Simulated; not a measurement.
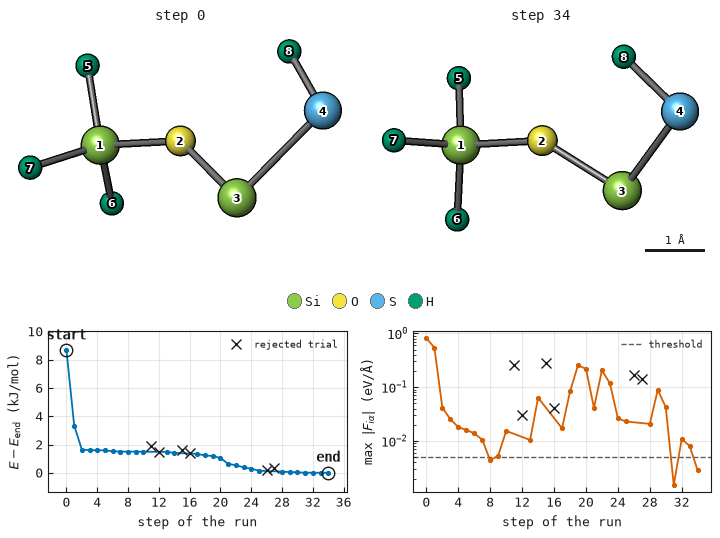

First and last geometry of a relaxation of Si$_{2}$H$_{4}$SO, with the history of the run. Style: ball-and-stick. Shown at a tilt.

These are results of RKS PBE0-D4/def2-TZVP, not measurements. Set-up: force threshold 0.005 eV/Å; at most 200 steps.

Q: What do the curves and the structures tell?

A: It converged. Si3 moves most after the best rigid fit: 0.88 Å. Largest moves by element: Si 0.88 Å, H 0.80 Å, O 0.09 Å, S 0.05 Å. Among the contacts that change: O2–Si3 1.693 → 1.649 Å, Si3–S4 2.190 → 2.159 Å, S4–H8 1.365 → 1.345 Å, Si1–H6 1.504 → 1.486 Å. Among other motions, groups turn about Si1–O2 by about 60°. The energy falls by 8.66 kJ/mol in 28 accepted moves (34 points after the start). Largest force component: 0.81 eV/Å at the start, 0.0028 eV/Å at the end. The line search rejected the trial steps at points 11, 12, 15, 16, 26, 27 of the run, counted from 0. The forces were under the threshold at step 8 (counted from 0), but the run went on from there. The run took of the order of 8 core-minutes on a shared host.
